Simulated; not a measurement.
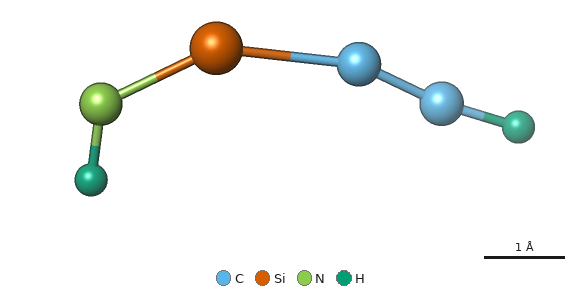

This is the input geometry for a relaxation of C2H2NSi (multiplicity 2). Style: ball-and-stick. Shown at a tilt.

The run was meant to prepare an end point of a later path (torsion) calculation, from a guessed geometry; whether the relaxed structure still is that end point isn't judged here.

All numbers below come from UKS B3LYP-D4/6-31G*.

Input
```yaml
crystal:
  periodic: [false, false, false]
  atoms:
    - { symbol: C, position_ang: [1.97418, -0.14445, 0.60734] }
    - { symbol: C, position_ang: [0.81166, -0.03293, 0.2785] }
    - { symbol: Si, position_ang: [-0.98856, -0.36863, 0.17818] }
    - { symbol: "N", position_ang: [-2.22844, -1.21701, 0.76781] }
    - { symbol: H, position_ang: [3.01108, -0.13367, 0.78322] }
    - { symbol: H, position_ang: [-2.10071, -1.90376, 1.5033] }
magnetization:
  spin_polarized: true
  initial_magnetization: 1
basis:
  gaussian: { orbitals: "6-31G*" }
hamiltonian:
  xc: b3lyp
  dispersion: d4
relax:
  f_tol: 0.015
  max_steps: 40
```

Run as
```bash
dft run input.yaml --threads 1 --pin off --max-ram 2048MiB --backend cpu --events-out ev --progress --plain --runs-dir out
```

> Predict the outcome.

H6 moves most after the best rigid fit: 0.74 Å. Largest moves by element: H 0.74 Å, N 0.65 Å, C 0.32 Å, Si 0.02 Å. Near-neighbour distances that change, for instance: C1–H5 1.052 → 1.068 Å, Si3–N4 1.614 → 1.623 Å, C2–Si3 1.834 → 1.826 Å. Among the angles between lasting bonds that change: C2–Si3–N4 146.1° → 112.9°, C1–C2–Si3 159.8° → 170.4°, Si3–N4–H6 121.6° → 128.6°. Among other motions, groups turn about Si3–N4 by about 180°. The energy falls by 73.3 kJ/mol in 20 accepted moves (21 points after the start). Largest force component: 1.1 eV/Å at the start, 0.00091 eV/Å at the end. The line search rejected the trial step at point 8 of the run, counted from 0.

Final geometry:

```xyz
6

C     2.0183   -0.0823    0.5450
C     0.8185   -0.2784    0.4878
Si   -0.9808   -0.3564    0.1866
N    -1.7321   -1.4513    1.1205
H     3.0742    0.0567    0.6289
H    -2.7189   -1.6887    1.1494
```

The end point in the same view:

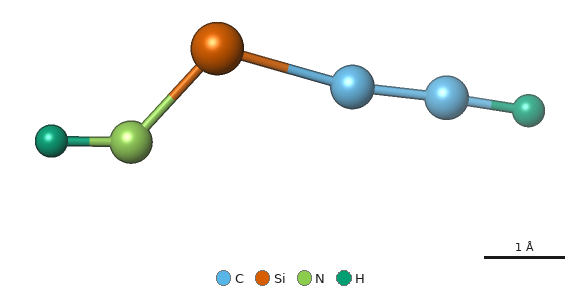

Cost: the B3LYP-D4/6-31G* relaxation behind this (6 atoms in its input) took 55 s of wall time on one thread of Intel Xeon Platinum 8488C (Sapphire Rapids), with a peak memory of 0.18 GiB. The host was shared, and the program was a development build.
